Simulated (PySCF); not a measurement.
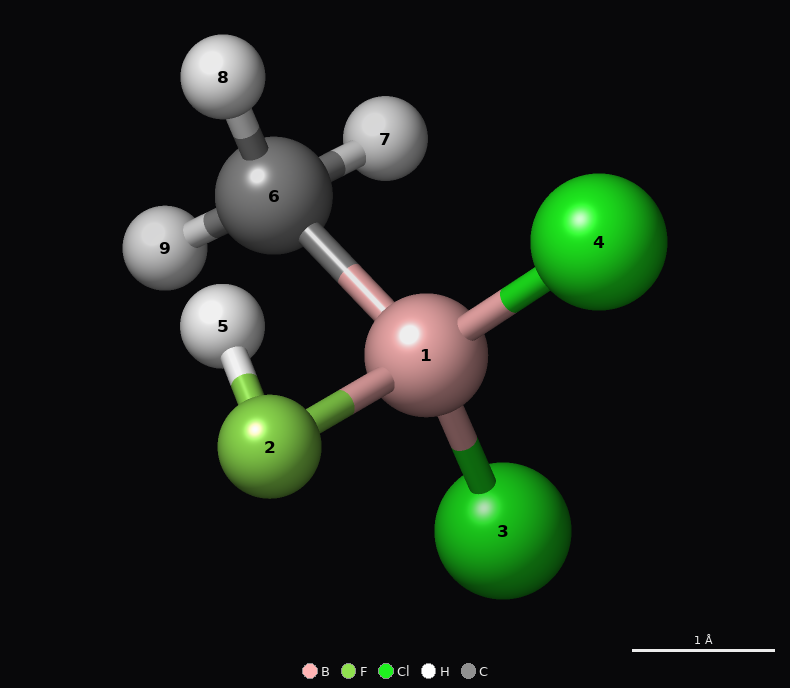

The view is orthographic, and the bar gives the scale. Computed geometry: PBE0-D4/def2-TZVP saddle-point search.

Give an XYZ file in the frame of the picture: x to the right, y up, z towards the viewer, origin at the mean of the atomic positions.

```xyz
9
CH4BCl2F
B    0.60  -0.50   0.28
F   -0.50  -1.15   1.24
Cl   1.15  -1.74  -0.87
Cl   1.83   0.30   1.30
H   -0.84  -0.30   0.54
C   -0.47   0.63  -0.44
H    0.32   1.03  -1.08
H   -0.83   1.47   0.16
H   -1.24   0.26  -1.13
```

Timing: the run behind this (9 atoms in its input) took 88 s of wall time on 4 threads of Intel Xeon at 2.5 GHz. The host was shared with other jobs.
